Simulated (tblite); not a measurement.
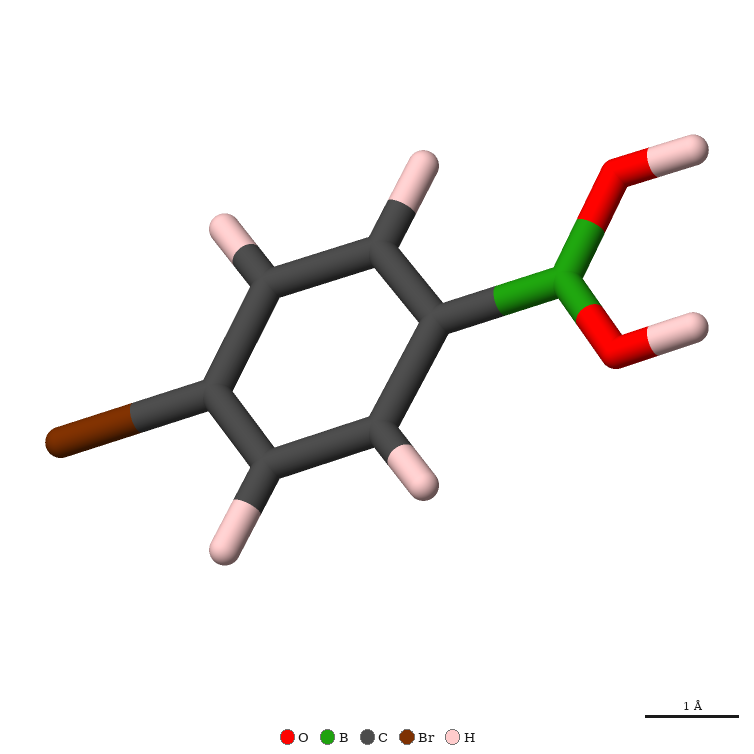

Rendered structure (stick style). Every bond is drawn as one stick, whatever its order.

Computed geometry: GFN2-xTB optimisation. A GFN2-xTB frequency run at this geometry shows a minimum.

Describe the molecule.

The molecule is C₆H₆BBrO₂. Its SMILES string is `OB(O)c1ccc(Br)cc1`. Independent rings (smallest set): 1 of 6 members, 1 of them aromatic. Among its groups: C–Br bond. The point group is C2v. All atoms lie on one plane. Coordination: 2 O bent; 1 B trigonal planar; 6 C trigonal planar.

Time and hardware: the GFN2-xTB harmonic vibrations run behind this (16 atoms in its input) took 0.38 s (wall time) on one thread of AMD EPYC 9R45, with a peak memory of 0.18 GiB. The host was shared, so the time is rough.
